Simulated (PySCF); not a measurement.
**C4H5F3O2: density, localisation and related maps**

Input

```
{"job": {"kind": "nmr", "xc": "PBE0", "basis": "pcSseg-1", "solvent": "benzene", "pop": false}, "charge": 0, "multiplicity": 1}
O      2.196279    -0.953087    -0.338185
C      1.785390     0.234830    -0.200743
O      2.752106     1.045069    -0.259061
C      0.363997     0.627982     0.001462
C     -0.554602    -0.592492     0.024563
C     -1.996669    -0.175159     0.230814
F     -2.825931    -1.225945     0.255539
F     -2.175561     0.484362     1.385754
F     -2.435045     0.639092    -0.741638
H      3.280528    -0.176686    -0.413328
H      0.294976     1.186789     0.939533
H      0.082282     1.313840    -0.803058
H     -0.490750    -1.140443    -0.917328
H     -0.277002    -1.268153     0.835677
```

Launched as:

```sh
OMP_NUM_THREADS=1 python ens_run.py task.json out
```

Geometry: GFN2-xTB; at this geometry the atoms fall into two loosely joined parts.

Method: PBE0/pcSseg-1, SCF density, in a benzene solvent model, non-relativistic (PySCF).

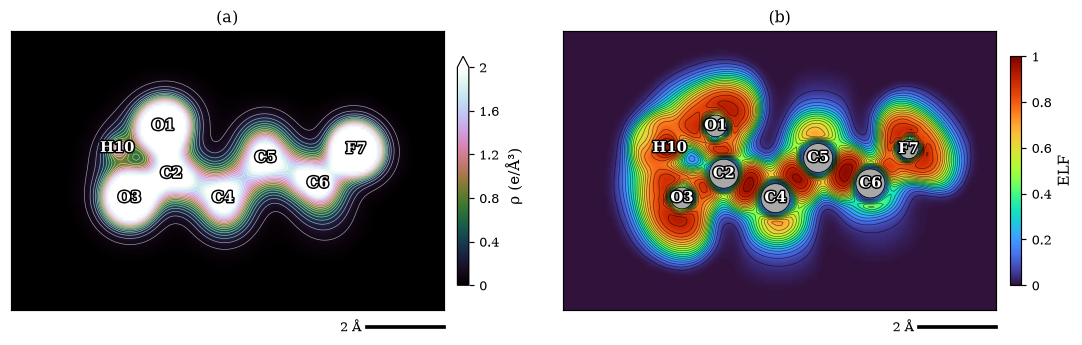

Figure 1. (a) total electron density; (b) ELF on the plane of atoms O3, C2 and C4. Grey discs cover the atomic cores in the ELF map.

### Describe what can be read from this map.

The section cuts through O, C, F and H sites.
C–O (1.26 Å): ρ at the midpoint is about 3 e/Å³; the ELF peaks at about 0.90 between the atoms: a short, strongly polar bond.
C–F (1.34 Å): the density is about 2.4 e/Å³ at the midpoint; the ELF peaks at about 0.85 between the atoms: a shared but strongly polarised pair.
C–C (1.49 Å): the density is about 1.8 e/Å³ at the midpoint; the ELF peaks at about 0.95 between the atoms; localised, covalent bonding.
The ELF also peaks beside O3, F7 and O1, away from the bonds: lone-pair regions.

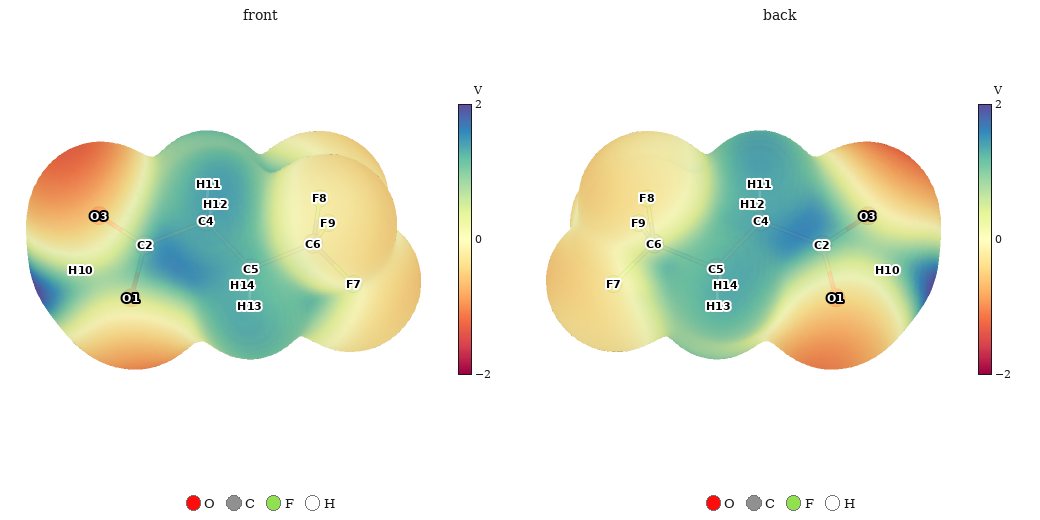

Figure 2. The electrostatic potential painted on the density surface at 0.002 e/bohr³, seen from the front and from behind; the colour scale runs from red (negative) to blue (positive).

### Where is the surface potential most negative and most positive?

The most negative region (about −1.2 V) lies over O3, the most positive (about +1.9 V) over H10. O3 is a likely acceptor of a hydrogen bond.

The PBE0/pcSseg-1 NMR shielding run behind this (14 atoms in its input) took 26 s of wall time on one thread of Arm Neoverse V1, with a peak memory of 0.89 GiB. The host was shared with other jobs, which can slow a run.
